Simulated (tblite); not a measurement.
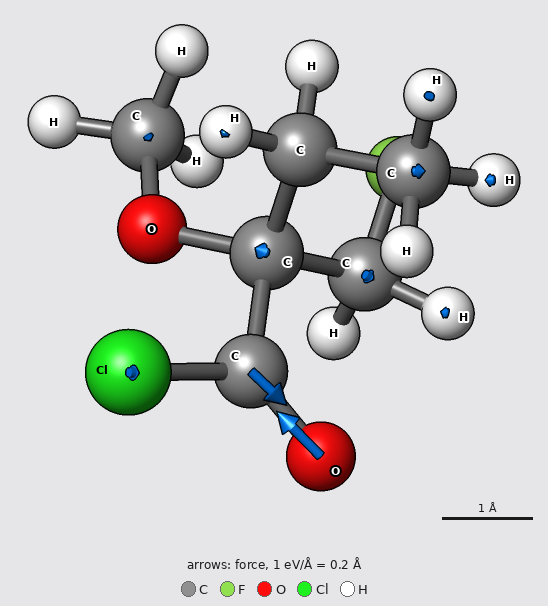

Starting geometry of C₆H₁₀ClFO₂ with the computed forces as blue arrows. Style: ball-and-stick. Shown from a free direction.

The calculation used tblite, GFN2-xTB geometry optimisation, gas phase. 

**Is this structure relaxed? If not, where do the atoms go?**

It isn't relaxed: the largest force vector, on an O atom, is 3.64 eV/Å. The final displacements have little in common with the starting forces (cosine between the two patterns 0.09). The atom that moves furthest after the best rigid fit is an H atom (0.63 Å). Largest moves by element: H 0.63 Å, O 0.27 Å, F 0.26 Å, Cl 0.19 Å, C 0.14 Å. Near-neighbour distances that change, for instance: C–O 1.237 → 1.188 Å, C–O 1.438 → 1.416 Å, C–C 1.566 → 1.546 Å, C–H 1.105 → 1.087 Å. Among the angles between lasting bonds that change: C–C–O 122.4° → 127.0°, H–C–H 104.9° → 108.7°, C–C–H 114.2° → 110.5°. After 108 geometry steps the energy has fallen by 23.6 kJ/mol.

The GFN2-xTB geometry optimisation behind this (20 atoms in its input) took 0.76 s of wall time on one thread of Arm Neoverse V2, with a peak memory of 0.18 GiB. The host was shared with other jobs.
